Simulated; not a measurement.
# SbRh3C (Rh3SbC antiperovskite): lattice stability ahead of a resistivity run

The plan: relax SbRh3C (Rh3SbC antiperovskite), check its phonons, and, if the lattice is stable, compute its Eliashberg function and ρ(T).

Method: DFT PBE, scalar-relativistic, plane waves, PAW.

The structure was built from a prototype and need not be the compound's stable phase.

### Step 1. The starting structure

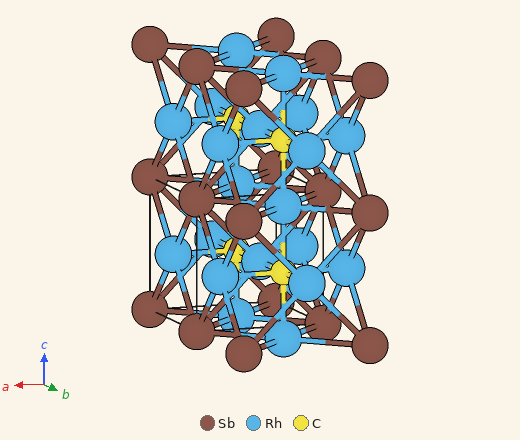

The cell as given, from a free direction (antimony brown, rhodium blue, carbon yellow). 1×2×2 cells are drawn. Some periodic images of atoms are drawn too.

### Step 2. Rough relaxation

The start is far from rest, so a relaxation with loose thresholds does the first part.

The input, input.yaml:

```yaml
crystal:
  lattice:
    - [4.22379, 0.0, 0.0]
    - [0.0, 4.22379, 0.0]
    - [0.0, 0.0, 4.22379]
  atoms:
    - { symbol: Sb, position: [0.0, 0.0, 0.0] }
    - { symbol: Rh, position: [0.5, 0.5, 0.0] }
    - { symbol: Rh, position: [0.5, 0.0, 0.5] }
    - { symbol: Rh, position: [0.0, 0.5, 0.5] }
    - { symbol: C, position: [0.5, 0.5, 0.5] }
kpoints:
  mp_grid: { grid: [6, 6, 6] }
hamiltonian:
  xc: pbe
scf:
  occupations: { method: gaussian, width: 0.1 }
output:
  forces: true
  stress: true
  eigenvalues: true
relax:
  adjacent_minimum: "off"
  f_tol: 0.05
  max_steps: 80
  cell: { stress_tol: 0.5 }
```

Launch:

```sh
$ dft run input.yaml --threads 4 --pin off --max-ram 16384MiB --backend cpu --events-out ev --progress --plain --runs-dir out
```

Numbers of over 12 decimals in the logs are rounded to 6 here.

Log:

```text
The last accepted step is kept in <dir> (removed where the run ends without a failure and the disk answers)
Engine: dft, aarch64-unknown-linux-gnu
Pseudopotentials: kind: paw
Pseudopotential: Sb, paw, valence charge 15, recommended cutoff 420 eV (normal), Sb.paw
Pseudopotential: Rh, paw, valence charge 17, recommended cutoff 420 eV (normal), Rh.paw
Pseudopotential: C, paw, valence charge 4, recommended cutoff 420 eV (normal), C.paw
Functional definition: PBE
  parameter kappa = 0.804
  parameter beta = 0.066725
  exchange = pbe_x(kappa = kappa, mu = beta*pi^2/3)
  correlation = pbe_c(beta = beta)
Crystal: 5 atoms, lattice volume = 75.354 Å³
Basis set: ecut = 420 eV, 1419 PW (Γ), exchange–correlation on 60×60×60 points (8 copies of the dense FFT grid, shifted against one another)
Bands: 42, of which v1, the nominal top of the filled ones, is band 35 counted from 1 (34 counted from 0)
Symmetry: 48 space group operations
Space group: Pm-3m (ITA 221), of the structure as read, at distance tolerance 4.2e-5 Å
k-points: 20 of 216
Non-local potential: Sb, projectors of the file, l = 0: 2, l = 1: 2, l = 2: 2, l = 3: 2
Non-local potential: Rh, projectors of the file, l = 0: 3, l = 1: 2, l = 2: 2, l = 3: 1
Non-local potential: C, projectors of the file, l = 0: 2, l = 1: 2, l = 2: 1
PAW form: soft (Blöchl's): semilocal exchange-correlation on the pseudo side does not see the compensation charge
PAW one-centre angular grid: Sb, 590 points (default); XC on 64 Gauss nodes
PAW one-centre angular grid: Rh, 590 points (default); XC on 64 Gauss nodes
PAW one-centre angular grid: C, 110 points (default); XC on 64 Gauss nodes
Initial density: superposition of atomic densities (neutral atoms: chi_scale 0, normalization atom), corrected by the library's trained network
Initial wavefunctions: pseudopotential atomic-orbital guess
Functional: x = pbe(κ = 0.804, μ = 0.219515), c = pbe(β = 0.066725)
SCF iter   1: F=—  HF=-25943.230963 eV  |F-HF|=—  |Δ(HF+E_count)|=         —  Δρ=5.96e-3  dr2=1.80e-2  ethr=1.77e-3  ⟨swp⟩=6.1  Hψ=3073  notcnv=0
preconditioner: auto → Kerker (q_TF=auto, 2.695 Å⁻¹)  [metal: Δε(μ)=0.019 eV  Ē_g=6.839 eV  σ=0.100 eV  W_gap=0.11  n_scr=26 (ndim 8)  ℏωp=25.7 eV  f_vac=0.000  D(μ)=10.37/eV (n_scr^D=170)]
SCF iter   2: F=—  HF=-25943.230697 eV  |F-HF|=—  |Δ(HF+E_count)|=   2.66e-4  Δρ=3.02e-3  dr2=6.33e-3  ethr=2.57e-5  ⟨swp⟩=1.9  Hψ=1134  notcnv=0
SCF iter   3: F=—  HF=-25943.229882 eV  |F-HF|=—  |Δ(HF+E_count)|=   8.15e-4  Δρ=5.24e-4  dr2=1.22e-4  ethr=9.05e-6  ⟨swp⟩=2.0  Hψ=1003  notcnv=0
SCF iter   4: F=—  HF=-25943.229865 eV  |F-HF|=—  |Δ(HF+E_count)|=   1.65e-5  Δρ=1.27e-4  dr2=1.33e-5  ethr=1.74e-7  ⟨swp⟩=2.7  Hψ=1407  notcnv=0
SCF iter   5: F=—  HF=-25943.229936 eV  |F-HF|=—  |Δ(HF+E_count)|=   7.05e-5  Δρ=3.44e-5  dr2=1.00e-6  ethr=1.89e-8  ⟨swp⟩=2.6  Hψ=1387  notcnv=0
SCF iter   6: F=-25943.229936 eV  HF=-25943.229936 eV  |F-HF|=2.16e-8  |Δ(HF+E_count)|=   1.18e-7  Δρ=1.02e-5  dr2=6.44e-8  ethr=1.43e-10  ⟨swp⟩=7.9  Hψ=3573  notcnv=0
SCF 1 converged in 6 iterations: F = -25943.229936 eV  dr2 = 6.44e-8
  greatest PAW one-centre occupation: 1.000 electrons in one spin orbital (limit 2), on the Rh atom at site 3 (counted from 0), in its partial waves of l = 0
relax step   1: F+E_penalty+E_count = -25943.22993566 eV  Δ(F+E_penalty+E_count) = +0.000e0 eV  max|allowed force component| = 7.447e-29 eV/Å  Δτ_max = 0.0000 Å  P = -8.151 GPa  Ω = 75.354 Å³  (6 SCF iters, dr2 threshold 1.00e-7 eV, accepted)
Crystal: 5 atoms, lattice volume = 70.345 Å³
Basis set: ecut = 420 eV, 1357 PW (Γ), exchange–correlation on 60×60×60 points (8 copies of the dense FFT grid, shifted against one another)
Initial density: handed on by an earlier stage of this run
Initial wavefunctions: those handed on with the density
iter 1 solved again at ethr=1.74e-4 eV; its pass at ethr=3.10e-3 eV (dr2=1.22e-1 eV) is discarded
SCF iter   1: F=—  HF=-25943.329219 eV  |F-HF|=—  |Δ(HF+E_count)|=         —  Δρ=1.16e-2  dr2=1.24e-1  ethr=1.74e-4  ⟨swp⟩=1.1  Hψ=3669  notcnv=0
preconditioner: auto → Kerker (q_TF=auto, 2.726 Å⁻¹)  [metal: Δε(μ)=0.016 eV  Ē_g=12.870 eV  σ=0.100 eV  W_gap=0.09  n_scr=26 (ndim 8)  ℏωp=30.0 eV  f_vac=0.000  D(μ)=9.80/eV (n_scr^D=146)]
SCF iter   2: F=—  HF=-25943.312688 eV  |F-HF|=—  |Δ(HF+E_count)|=   1.65e-2  Δρ=6.16e-3  dr2=3.66e-2  ethr=1.74e-4  ⟨swp⟩=1.2  Hψ=845  notcnv=0
SCF iter   3: F=—  HF=-25943.305698 eV  |F-HF|=—  |Δ(HF+E_count)|=   6.99e-3  Δρ=5.79e-4  dr2=2.44e-4  ethr=5.23e-5  ⟨swp⟩=2.0  Hψ=1193  notcnv=0
SCF iter   4: F=—  HF=-25943.305725 eV  |F-HF|=—  |Δ(HF+E_count)|=   2.72e-5  Δρ=1.46e-4  dr2=9.99e-6  ethr=3.49e-7  ⟨swp⟩=1.9  Hψ=1009  notcnv=0
iter 5 did not close the SCF: its close was put off for the readings that it lacked (scf_convergence_deferred on its scf_iter line)
SCF iter   5: F=-25943.305723 eV  HF=-25943.305724 eV  |F-HF|=2.68e-7  |Δ(HF+E_count)|=   1.47e-6  Δρ=2.06e-5  dr2=4.50e-7  ethr=1.43e-8  ⟨swp⟩=2.3  Hψ=1288  notcnv=0
SCF iter   6: F=-25943.305724 eV  HF=-25943.305724 eV  |F-HF|=2.71e-8  |Δ(HF+E_count)|=   2.27e-8  Δρ=6.37e-6  dr2=4.21e-8  ethr=6.42e-10  ⟨swp⟩=3.0  Hψ=3282  notcnv=0
SCF 2 converged in 6 iterations: F = -25943.305724 eV  dr2 = 4.21e-8
relax step   2: F+E_penalty+E_count = -25943.30572369 eV  Δ(F+E_penalty+E_count) = -7.579e-2 eV  max|allowed force component| = 3.145e-29 eV/Å  Δτ_max = 0.0000 Å  P = +4.492 GPa  Ω = 70.345 Å³  energy of the carried Pulay correction = +5.218e-3 eV  (6 SCF iters, dr2 threshold 5.00e-7 eV, accepted)
Crystal: 5 atoms, lattice volume = 72.047 Å³
Basis set: ecut = 420 eV, 1365 PW (Γ), exchange–correlation on 60×60×60 points (8 copies of the dense FFT grid, shifted against one another)
iter 1 solved again at ethr=2.36e-5 eV; its pass at ethr=3.10e-3 eV (dr2=1.65e-2 eV) is discarded
SCF iter   1: F=—  HF=-25943.328198 eV  |F-HF|=—  |Δ(HF+E_count)|=         —  Δρ=4.17e-3  dr2=1.68e-2  ethr=2.36e-5  ⟨swp⟩=1.0  Hψ=3621  notcnv=0
preconditioner: auto → Kerker (q_TF=auto, 2.715 Å⁻¹)  [metal: Δε(μ)=0.010 eV  Ē_g=12.728 eV  σ=0.100 eV  W_gap=0.06  n_scr=26 (ndim 8)  ℏωp=29.7 eV  f_vac=0.000  D(μ)=10.51/eV (n_scr^D=170)]
SCF iter   2: F=—  HF=-25943.325985 eV  |F-HF|=—  |Δ(HF+E_count)|=   2.21e-3  Δρ=2.23e-3  dr2=5.01e-3  ethr=2.36e-5  ⟨swp⟩=1.2  Hψ=844  notcnv=0
SCF iter   3: F=—  HF=-25943.325027 eV  |F-HF|=—  |Δ(HF+E_count)|=   9.58e-4  Δρ=2.03e-4  dr2=2.90e-5  ethr=7.16e-6  ⟨swp⟩=2.0  Hψ=1034  notcnv=0
SCF iter   4: F=—  HF=-25943.325087 eV  |F-HF|=—  |Δ(HF+E_count)|=   5.95e-5  Δρ=5.33e-5  dr2=1.36e-6  ethr=4.14e-8  ⟨swp⟩=2.0  Hψ=1070  notcnv=0
iter 5 did not close the SCF: its close was put off for the readings that it lacked (scf_convergence_deferred on its scf_iter line)
SCF iter   5: F=-25943.325086 eV  HF=-25943.325086 eV  |F-HF|=6.08e-8  |Δ(HF+E_count)|=   1.71e-7  Δρ=9.43e-6  dr2=8.88e-8  ethr=1.94e-9  ⟨swp⟩=2.1  Hψ=1174  notcnv=0
SCF iter   6: F=-25943.325086 eV  HF=-25943.325086 eV  |F-HF|=6.48e-9  |Δ(HF+E_count)|=   1.26e-8  Δρ=2.72e-6  dr2=8.51e-9  ethr=1.27e-10  ⟨swp⟩=2.0  Hψ=2670  notcnv=0
SCF 3 converged in 6 iterations: F = -25943.325086 eV  dr2 = 8.51e-9
relax step   3: F+E_penalty+E_count = -25943.32508645 eV  Δ(F+E_penalty+E_count) = -1.936e-2 eV  max|allowed force component| = 2.545e-29 eV/Å  Δτ_max = 0.0000 Å  P = -0.390 GPa  Ω = 72.047 Å³  energy of the carried Pulay correction = +3.405e-3 eV  (6 SCF iters, dr2 threshold 5.00e-7 eV, accepted)
Initial wavefunctions: pseudopotential atomic-orbital guess (no wavefunctions were taken with the density)
iter 1 solved again at ethr=1.34e-7 eV; its pass at ethr=3.10e-3 eV (dr2=9.38e-5 eV) is discarded
SCF iter   1: F=—  HF=-25943.321692 eV  |F-HF|=—  |Δ(HF+E_count)|=         —  Δρ=1.61e-4  dr2=3.49e-6  ethr=1.34e-7  ⟨swp⟩=3.0  Hψ=4973  notcnv=0
preconditioner: auto → Kerker (q_TF=auto, 2.715 Å⁻¹)  [metal: Δε(μ)=0.011 eV  Ē_g=12.721 eV  σ=0.100 eV  W_gap=0.06  n_scr=26 (ndim 8)  ℏωp=29.7 eV  f_vac=0.000  D(μ)=10.45/eV (n_scr^D=170)]
SCF iter   2: F=—  HF=-25943.321753 eV  |F-HF|=—  |Δ(HF+E_count)|=   6.12e-5  Δρ=8.01e-5  dr2=7.30e-7  ethr=4.99e-9  ⟨swp⟩=2.2  Hψ=1283  notcnv=0
SCF iter   3: F=—  HF=-25943.321754 eV  |F-HF|=—  |Δ(HF+E_count)|=   7.36e-7  Δρ=1.11e-5  dr2=1.87e-8  ethr=1.04e-9  ⟨swp⟩=2.0  Hψ=1423  notcnv=0
iter 4 did not close the SCF: its close was put off for the readings that it lacked (scf_convergence_deferred on its scf_iter line)
SCF iter   4: F=-25943.321754 eV  HF=-25943.321754 eV  |F-HF|=5.53e-10  |Δ(HF+E_count)|=   2.04e-8  Δρ=1.25e-6  dr2=1.00e-9  ethr=2.68e-11  ⟨swp⟩=2.3  Hψ=1289  notcnv=0
iter 5 did not close the SCF: its close was put off for the readings that it lacked (scf_convergence_deferred on its scf_iter line)
SCF iter   5: F=-25943.321754 eV  HF=-25943.321754 eV  |F-HF|=5.46e-11  |Δ(HF+E_count)|=  7.28e-12  Δρ=3.41e-7  dr2=8.39e-11  ethr=1.43e-12  ⟨swp⟩=2.4  Hψ=1350  notcnv=0
SCF iter   6: F=-25943.321754 eV  HF=-25943.321754 eV  |F-HF|=3.64e-12  |Δ(HF+E_count)|=  2.55e-11  Δρ=9.86e-8  dr2=7.77e-12  ethr=1.00e-12  ⟨swp⟩=2.0  Hψ=1919  notcnv=0
SCF 4 converged in 6 iterations: F = -25943.321754 eV  dr2 = 7.77e-12
relax step   4: F+E_penalty+E_count = -25943.32175387 eV  Δ(F+E_penalty+E_count) = +3.333e-3 eV  max|allowed force component| = 3.976e-29 eV/Å  Δτ_max = 0.0000 Å  P = -0.400 GPa  Ω = 72.047 Å³  stress off target by 4.00e-1 GPa  SCF on the basis re-selected at this cell (its energy is not comparable with the rows above)  (6 SCF iters)
basis re-selected at this cell: Δ(F+E_penalty+E_count) = +3.333e-3 eV, ΔP = -0.009 GPa vs the last step (what re-selecting the basis moved, of the pressure what is left beyond the Pulay correction that the steps carried, after the strain that the cell walked since its last selection, with what the two solves' SCF thresholds leave and, on support functions, any second-order correction that the steps lacked; it is no m [...]
SCF converged after 6 iterations
Free energy (F): -25943.321754 eV
Harris-Foulkes:  -25943.321754 eV  (|F-HF|=3.64e-12)
Internal energy: -25943.269525 eV  (E = F + TS)
E sigma→0 (E₀):  -25943.295640 eV
Entropy (-TS):   -0.052229 eV (-10.446 meV/atom)
Fermi energy:    18.537276 eV
--- Per-component energies (eV) ---
  E_band       = -457.874976
  E_kinetic    = 2020.790323
  E_local      = -6711.814956  (includes V_loc(G=0)·N_el)
  E_nonlocal   = 1460.441027
  E_hartree    = 2542.948159
  E_xc         = -852.191377
  E_vxc        = -991.611839  (∫ρ·V_xc dr)
  E_paw        = -15439.805439  (= ΣΔE_a)
  E_vpaw       = -1321.578391  (= ΣTr[D̂ρ^β])
  E_aug_tail   = 0.002541  (compensation charges beyond the density's cutoff)
  E_ewald      = -8963.639802
  E_smearing   = -0.052229  (= −TS)
  E_closure    = 0.000000  (closes the sum)
  Σ components = -25943.321754   (vs F -25943.321754, Δ=0.00e0)
--- Forces (eV/Å), atoms counted from 1 ---
  atom   1  Sb     0.00000000     0.00000000    -0.00000000
  atom   2  Rh     0.00000000     0.00000000     0.00000000
  atom   3  Rh     0.00000000     0.00000000    -0.00000000
  atom   4  Rh     0.00000000    -0.00000000    -0.00000000
  atom   5  C     -0.00000000    -0.00000000     0.00000000
  max |Σ_I F_I| component: 3.42e-29 eV/Å
--- Stress (GPa, compression-positive) ---
       -0.399801       0.000000       0.000000
        0.000000      -0.399801      -0.000000
        0.000000      -0.000000      -0.399801
  P = ⅓ Tr σ = -0.3998 GPa (-3.998 kbar)
--- Band table (eV; the first three rows and the last of 20) ---
  k-point 0: bands = [... 31 lower, 16.8161, 18.3247, 18.3247, 18.3247, 18.3622, 18.3646, 18.3646, 18.3646, ... 3 higher]
  k-point 1: bands = [... 31 lower, 16.8153, 18.1653, 18.3651, 18.4941, 18.4941, 18.5920, 18.8988, 18.8988, ... 3 higher]
  k-point 2: bands = [... 31 lower, 16.7832, 17.6637, 18.3662, 18.8608, 18.8608, 18.8944, 20.0119, 20.0119, ... 3 higher]
  k-point 19: bands = [... 31 lower, 17.1102, 17.1102, 17.8901, 18.2002, 18.2002, 18.2002, 20.8496, 20.8496, ... 3 higher]
--- Relaxed structure (3 steps of the walk, 3 accepted, 1 SCFs on fresh bases) ---
  F+E_penalty+E_count = -25943.32175387 eV   max|allowed force component| = 3.976e-29 eV/Å   (the final SCF, on the basis selected at the relaxed cell)
  cell:  # Å, volume = 72.0467 Å³
    - [4.161068, 0, 0]
    - [0, 4.161068, 0]
    - [0, 0, 4.161068]
  atoms:
    - { symbol: Sb, position: [0, 0, 0] }
    - { symbol: Rh, position: [0.5, 0.5, 0] }
    - { symbol: Rh, position: [0.5, 0, 0.5] }
    - { symbol: Rh, position: [0, 0.5, 0.5] }
    - { symbol: C, position: [0.5, 0.5, 0.5] }
```

Elapsed: 4.8 s, on 4 threads of Arm Neoverse V1, shared host; peak memory 0.42 GiB; 17 s of CPU time.

The steps of the relaxation:

| step | energy less that of the first step (eV) | largest force component (eV/Å) | pressure (GPa) | volume (Å³) |
| --- | --- | --- | --- | --- |
| 1 | 0.0000 | 0.0000 | -8.15 | 75.35 |
| 2 | -0.0758 | 0.0000 | 4.49 | 70.35 |
| 3 | -0.0952 | 0.0000 | -0.39 | 72.05 |
| 4* | -0.0918 | 0.0000 | -0.40 | 72.05 |

Relaxation steps marked * repeat the geometry before them on a plane-wave basis chosen anew for their cell, so energy and pressure can jump there.

The run keeps the 48 symmetry operations that it works with, so distortions that break them were not tested.

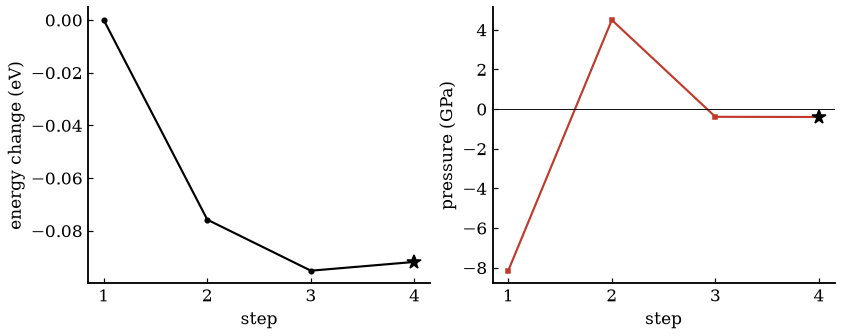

Energy and pressure along the relaxation. Stars mark steps on a basis chosen anew.

| conventional cell, symmetrised | before | after | change |
| --- | --- | --- | --- |
| a (Å) | 4.224 | 4.161 | -1.5 % |
| b (Å) | 4.224 | 4.161 | -1.5 % |
| c (Å) | 4.224 | 4.161 | -1.5 % |
| volume (Å³/atom) | 15.07 | 14.41 | -4.4 % |

Final coordinates:

```cif
data_structure
_symmetry_space_group_name_H-M 'P 1'
_symmetry_Int_Tables_number 1
_cell_length_a 4.1611
_cell_length_b 4.1611
_cell_length_c 4.1611
_cell_angle_alpha 90.000
_cell_angle_beta 90.000
_cell_angle_gamma 90.000
_cell_volume 72.05
loop_
_atom_site_label
_atom_site_type_symbol
_atom_site_fract_x
_atom_site_fract_y
_atom_site_fract_z
_atom_site_occupancy
Sb1 Sb 0.00000 0.00000 0.00000 1
Rh2 Rh 0.50000 0.50000 0.00000 1
Rh3 Rh 0.50000 0.00000 0.50000 1
Rh4 Rh 0.00000 0.50000 0.50000 1
C5 C 0.50000 0.50000 0.50000 1
```

Numbers from this step:

| Item | Value |
| --- | --- |
| pressure | -0.3998 GPa |
| volume per atom | 14.41 Å³ |
| metallic on mesh | yes |
| gap on the k-mesh | 0 eV |

The largest force is now zero by symmetry and the largest stress component 0.40 GPa.

### Step 3. Relaxation

Lattice constant and positions set the bands and the force constants, so the cell is relaxed first.

input.yaml, the sections that differ from step 2:

```yaml
crystal:
  lattice:
    - [4.1610676388, 0.0, 0.0]
    - [0.0, 4.1610676388, 0.0]
    - [0.0, 0.0, 4.1610676388]
  atoms:
    - { symbol: Sb, position: [0.0, 0.0, 0.0] }
    - { symbol: Rh, position: [0.5, 0.5, 0.0] }
    - { symbol: Rh, position: [0.5, 0.0, 0.5] }
    - { symbol: Rh, position: [0.0, 0.5, 0.5] }
    - { symbol: C, position: [0.5, 0.5, 0.5] }
relax:
  adjacent_minimum: "off"
  f_tol: 0.005
  max_steps: 80
  cell: { stress_tol: 0.05 }
# kpoints, hamiltonian, scf, output: as in step 2
```

Log:

```text
[the first part of the log is left out]
  E_ewald      = -8969.795436
  E_smearing   = -0.052160  (= −TS)
  E_closure    = 0.000000  (closes the sum)
  Σ components = -25943.321955   (vs F -25943.321955, Δ=0.00e0)
[...]
--- Stress (GPa, compression-positive) ---
       -0.001552      -0.000000       0.000000
       -0.000000      -0.001552      -0.000000
        0.000000      -0.000000      -0.001552
  P = ⅓ Tr σ = -0.0016 GPa (-0.016 kbar)
--- Band table (eV; the first three rows and the last of 20) ---
[...]
--- Relaxed structure (3 steps of the walk, 3 accepted, 1 SCFs on fresh bases) ---
[...]
cell:  # Å, volume = 71.8985 Å³
    - [4.158212, 0, 0]
    - [0, 4.158212, 0]
    - [0, 0, 4.158212]
  atoms:
    - { symbol: Sb, position: [0, 0, 0] }
    - { symbol: Rh, position: [0.5, 0.5, 0] }
    - { symbol: Rh, position: [0.5, 0, 0.5] }
    - { symbol: Rh, position: [0, 0.5, 0.5] }
    - { symbol: C, position: [0.5, 0.5, 0.5] }
```

Run time: 5.3 s. Hardware: 4 threads; peak memory 0.43 GiB.

Little changed from the start: no atom moved by 0.005 Å and no cell edge by 0.1 %.

Numbers from this step:

```
pressure        : -0.001552 GPa
volume per atom : 14.38 Å³
```

The largest force is now zero by symmetry and the largest stress component 0.0016 GPa, small enough for phonons.

(Part 1 of 3 ends here.)

[Logs are printed without paths, hosts, clocks, repeated set-up lines and the standing remarks that a program may print on its own settings, such as how far it seeks lower states.]

[Hosts, paths, dates, database ids (printed as entryN), source tags and the programs' standing remarks are cut or masked in the printed files.]
